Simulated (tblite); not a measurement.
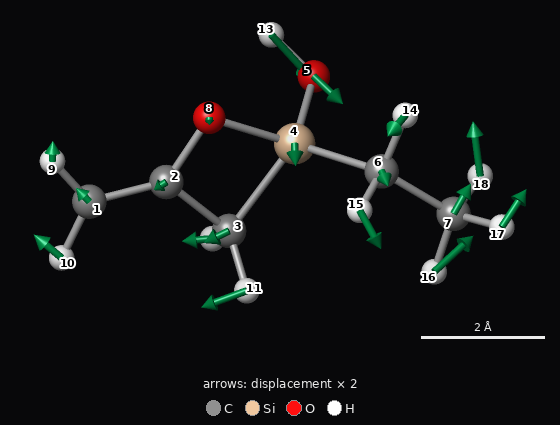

This is a relaxation of C$_{5}$H$_{10}$O$_{2}$Si. The starting structure is drawn; green arrows show the displacements, magnified 2 times. The two geometries are superimposed by the best rigid fit.

A ball-and-stick model, seen at a tilt.

Computed with GFN2-xTB geometry optimisation, gas phase (tblite 0.8.0). 

### What did the optimiser do to the structure, and how much energy did it gain?

The atom that moves furthest after the best rigid fit is an H atom (0.55 Å). By element the largest moves are H 0.55 Å, O 0.35 Å, C 0.29 Å, Si 0.19 Å. Among the contacts that change: C–Si 1.823 → 1.916 Å, C–O 1.311 → 1.386 Å, C–C 1.545 → 1.504 Å, C–Si 1.849 → 1.889 Å. Among the angles between lasting bonds that change: O–Si–C 116.2° → 106.3°, C–Si–C 112.8° → 121.8°, Si–O–H 114.6° → 121.2°. Groups turn about O–Si by about 25°. The energy falls by 37.5 kJ/mol in 116 geometry steps.

Run time: the GFN2-xTB geometry optimisation behind this (18 atoms in its input) took 2.6 s (wall time) on one thread of AMD EPYC, with a peak memory of 0.18 GiB. The host was shared, so the time is rough.
